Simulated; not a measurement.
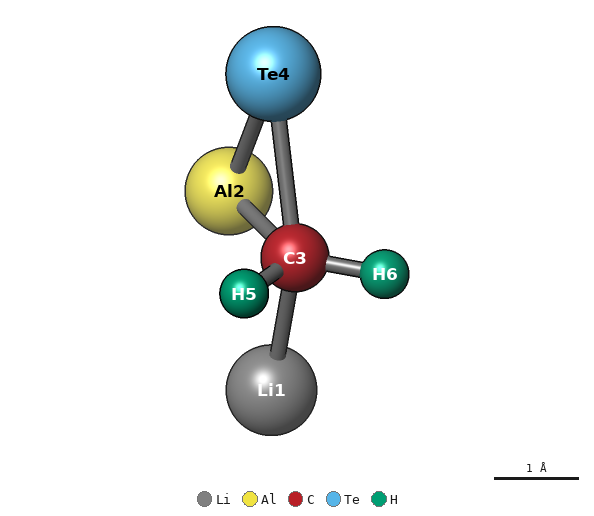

Orthographic view with a scale bar. The computed structure is the end point of a PBE-D4/def2-SVP optimisation. No frequency run is at hand to confirm it as a minimum.

Give an XYZ file in the frame of the picture: x to the right, y up, z towards the viewer, origin at the mean of the atomic positions.

```xyz
6
CH2AlLiTe
Li  -0.14  -1.72  -0.94
Al  -0.65   0.67  -1.59
C    0.15  -0.13   0.34
Te  -0.11   2.08   0.47
H   -0.47  -0.56   1.17
H    1.22  -0.33   0.55
```

Timing: the run behind this (6 atoms in its input) took 22 s of wall time on 2 threads of Arm Neoverse N1. The host was shared with other jobs. The program was a development build.
